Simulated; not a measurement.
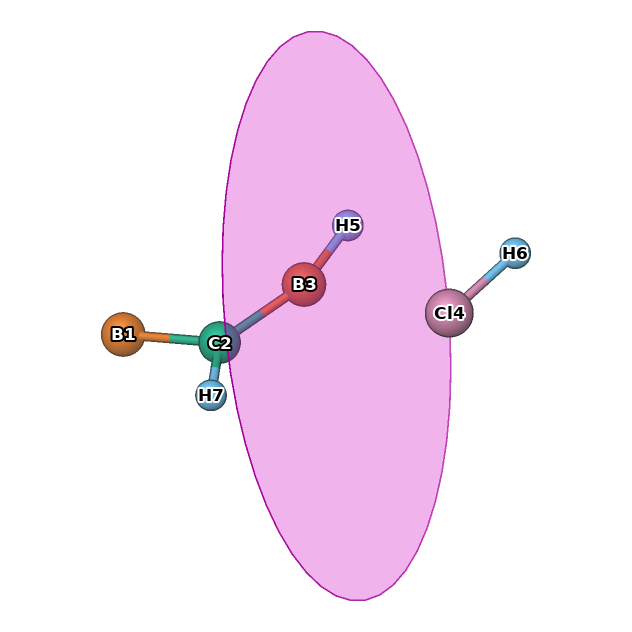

A disc through the centre of mass is drawn in. Atoms fade into the background with distance from the viewer. The computed structure is the end point of a PBE-D4/def2-SVP optimisation. No frequency run is at hand to confirm it as a minimum.

Q: Is the plane of the disc a mirror plane of the structure?

A: No. The point group is Cs, with 1 mirror plane, and this plane isn't one of its mirror planes.

Run time: the run behind this (7 atoms in its input) took 24 s of wall time on 2 threads of Intel Xeon Platinum 8488C. The host was shared, and the program was a development build.
